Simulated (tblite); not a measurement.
# C3H4AlF (SMILES C=[C]1[AlH][CH]1F) at GFN2-xTB

What is the vertical singlet–triplet gap of C3H4AlF at GFN2-xTB? The job is set up through a Python script.

The results are computed with tblite 0.8.0.

17 further runs of the same task are left out: 17 set aside as unsound or not needed.

### 1 Starting point

C3H4AlF: 9 atoms, total charge 0, spin state singlet. SMILES: `C=[C]1[AlH][CH]1F`. The shape comes from GFN2-xTB, which is rough for such elements, and wasn't checked as a minimum.

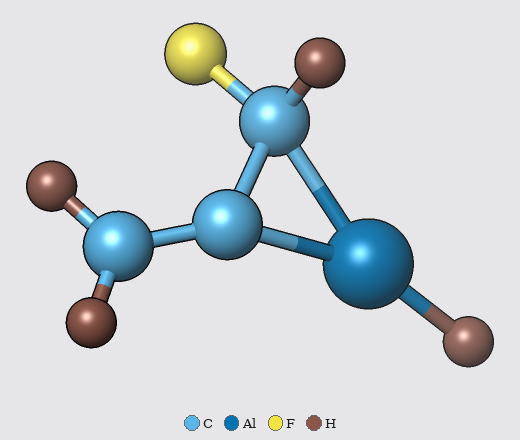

The structure, seen from a chosen angle (carbon blue, aluminium blue, fluorine yellow, hydrogen brown).

### 2 Energy and forces at GFN2-xTB

calc.py

```python
"""GFN2-xTB energy and gradient"""
import json
import numpy as np
from tblite.interface import Calculator

symbols = ["C", "C", "Al", "C", "F", "H", "H", "H", "H"]
numbers = np.array([6, 6, 13, 6, 9, 1, 1, 1, 1])
positions = np.array([
    [0.665170, 0.909270, 1.144460],
    [0.243400, -0.117650, 0.417980],
    [-1.172120, -1.348420, -0.080790],
    [-0.005310, -0.108520, -1.135810],
    [0.081180, 1.107040, -1.778290],
    [0.737260, 0.859500, 2.219200],
    [1.008990, 1.827750, 0.688650],
    [-2.320830, -2.380350, 0.137180],
    [0.762270, -0.748620, -1.612560],
]) / 0.529177210903

xtb = Calculator("GFN2-xTB", numbers, positions, charge=0, uhf=0)
xtb.set("verbosity", 0)
xtb.set("accuracy", 0.1)
xtb.add("spin-polarization", 1.0)
wfn = xtb.singlepoint()

print(f"total energy: {wfn.get('energy') * 2625.4996:.8f} kJ/mol")
eps = np.atleast_2d(wfn.get("orbital-energies")) * 27.211386
occ = np.atleast_2d(wfn.get("orbital-occupations"))
filled = occ.sum(axis=0) if eps.shape[0] == 1 else occ[0]
homo = np.nonzero(filled > 0.5)[0].max()
print("  MO   occupation   energy/eV")
for i in range(max(0, homo - 4), min(eps.shape[1], homo + 5)):
    print(f"{i + 1:4d} {filled[i]:10.4f} {eps[0, i]:12.4f}")
mu = wfn.get("dipole") * 2.541746
print(f"Dipole moment: {np.linalg.norm(mu):.4f} D, components " + " ".join(f"{c:.4f}" for c in mu))
q = wfn.get("charges")
g = wfn.get("gradient")
print("atom     charge      dE/dx        dE/dy        dE/dz   (Eh/bohr)")
for i, s in enumerate(symbols):
    print(f"{s:<2}{i + 1:<3} {q[i]:9.4f} {g[i, 0]:12.7f} {g[i, 1]:12.7f} {g[i, 2]:12.7f}")
print(f"gradient norm {np.linalg.norm(g):.6f} Eh/bohr")
out = {k: np.asarray(wfn.get(k)).tolist() for k in ("energy", "gradient", "charges", "dipole", "orbital-energies", "orbital-occupations")}
out.update(symbols=symbols, positions=(positions * 0.529177210903).tolist())
json.dump(out, open("results.json", "w"))
```

Launch:

```bash
$ python calc.py
```

The program printed:

```text
total energy: -37093.69643230 kJ/mol
  MO   occupation   energy/eV
   9     1.0000     -12.6886
  10     1.0000     -11.9182
  11     1.0000     -11.1895
  12     1.0000     -10.3630
  13     1.0000      -9.8289
  14     0.0000      -7.7213
  15     0.0000      -6.6325
  16     0.0000      -6.3445
  17     0.0000      -5.5282
Dipole moment: 2.9282 D, components -0.8522 -2.5186 1.2267
atom     charge      dE/dx        dE/dy        dE/dz   (Eh/bohr)
C 1     -0.0770   -0.0003869    0.0001151   -0.0001086
C 2     -0.1060    0.0000443   -0.0000181   -0.0000059
Al3      0.3376    0.0000230    0.0000455    0.0000250
C 4      0.0279    0.0000631   -0.0000165    0.0000201
F 5     -0.2505    0.0000075   -0.0001108    0.0000595
H 6      0.0341    0.0001358   -0.0000899    0.0001356
H 7      0.0525    0.0000799   -0.0000279   -0.0000202
H 8     -0.0688   -0.0000036    0.0000443    0.0000375
H 9      0.0502    0.0000369    0.0000584   -0.0001431
gradient norm 0.000531 Eh/bohr
```

It took 0.28 s on 1 thread of Intel Xeon at 2.50GHz (Skylake/Cascade Lake), shared host.

### 3 The triplet at the same level

run.py

```python
# GFN2-xTB energy and gradient
import json
import numpy as np
from tblite.interface import Calculator

symbols = ["C", "C", "Al", "C", "F", "H", "H", "H", "H"]
numbers = np.array([6, 6, 13, 6, 9, 1, 1, 1, 1])
positions = np.array([
    [0.665170, 0.909270, 1.144460],
    [0.243400, -0.117650, 0.417980],
    [-1.172120, -1.348420, -0.080790],
    [-0.005310, -0.108520, -1.135810],
    [0.081180, 1.107040, -1.778290],
    [0.737260, 0.859500, 2.219200],
    [1.008990, 1.827750, 0.688650],
    [-2.320830, -2.380350, 0.137180],
    [0.762270, -0.748620, -1.612560],
]) / 0.5291772

xtb = Calculator("GFN2-xTB", numbers, positions, charge=0, uhf=2)
xtb.set("verbosity", 0)
xtb.set("accuracy", 0.1)
xtb.add("spin-polarization", 1.0)
res = xtb.singlepoint()

print(f"Energy: {res.get('energy') * 627.5095:.8f} kcal/mol")
eps = np.atleast_2d(res.get("orbital-energies")) * 27.211386
occ = np.atleast_2d(res.get("orbital-occupations"))
filled = occ.sum(axis=0) if eps.shape[0] == 1 else occ[0]
homo = np.nonzero(filled > 0.5)[0].max()
print(f"HOMO {eps[0, homo]:.4f} eV")
if homo + 1 < eps.shape[1]:
    print(f"LUMO {eps[0, homo + 1]:.4f} eV, gap {eps[0, homo + 1] - eps[0, homo]:.4f} eV")
mu = res.get("dipole") * 2.541746
print(f"dipole: {np.linalg.norm(mu):.4f} D, components " + " ".join(f"{c:.4f}" for c in mu))
q = res.get("charges")
g = res.get("gradient")
print("atom     charge      dE/dx        dE/dy        dE/dz   (Eh/bohr)")
for i, s in enumerate(symbols):
    print(f"{s:<2}{i + 1:<3} {q[i]:9.4f} {g[i, 0]:12.7f} {g[i, 1]:12.7f} {g[i, 2]:12.7f}")
print(f"gradient norm {np.linalg.norm(g):.6f} Eh/bohr")
out = {k: np.asarray(res.get(k)).tolist() for k in ("energy", "gradient", "charges", "dipole", "orbital-energies", "orbital-occupations")}
out.update(symbols=symbols, positions=(positions * 0.529177210903).tolist())
json.dump(out, open("results.json", "w"))
```

Launch:

```bash
$ python run.py
```

The program printed:

```text
Energy: -8810.62482293 kcal/mol
HOMO -7.5855 eV
LUMO -6.9638 eV, gap 0.6217 eV
dipole: 1.5485 D, components 1.3728 0.0620 0.7138
atom     charge      dE/dx        dE/dy        dE/dz   (Eh/bohr)
C 1     -0.0563    0.0021717   -0.0073948   -0.0055862
C 2     -0.0841   -0.0128134   -0.0163330    0.0486759
Al3      0.2761    0.0383021    0.0407929   -0.0117445
C 4      0.0610   -0.0496969   -0.0351102   -0.0251107
F 5     -0.2117    0.0082935    0.0040291   -0.0049403
H 6      0.0541    0.0007711    0.0002564   -0.0006986
H 7      0.0704   -0.0048234   -0.0001570    0.0014211
H 8     -0.1924    0.0111030    0.0089608   -0.0012463
H 9      0.0828    0.0066923    0.0049557   -0.0007705
gradient norm 0.104422 Eh/bohr
```

It took 0.39 s on 1 thread of Intel Xeon at 2.50GHz (Skylake/Cascade Lake), shared host.

### 4 Outcome

At GFN2-xTB:

| quantity | value |
| --- | --- |
| singlet: total energy | -14.12824 Eh |
| singlet: dipole moment | 2.93 D |
| singlet: HOMO energy | -9.83 eV |
| singlet: LUMO energy | -7.72 eV |
| singlet: HOMO–LUMO gap | 2.11 eV |
| singlet: largest force on an atom | 0.021 eV/Å |
| triplet: total energy | -14.04062 Eh |
| triplet: dipole moment | 1.55 D |
| triplet: HOMO energy (as the program lists it) | -7.59 eV |
| triplet: LUMO energy (as the program lists it) | -6.96 eV |
| triplet: largest force on an atom | 3.385 eV/Å |
| vertical energy of the triplet above the singlet | 2.384 eV |

At this shape the triplet lies 2.38 eV (230 kJ/mol) above the singlet. Mulliken charges (singlet) run from -0.25 on F5 to +0.34 on Al3. Mulliken charges (triplet) run from -0.21 on F5 to +0.28 on Al3.
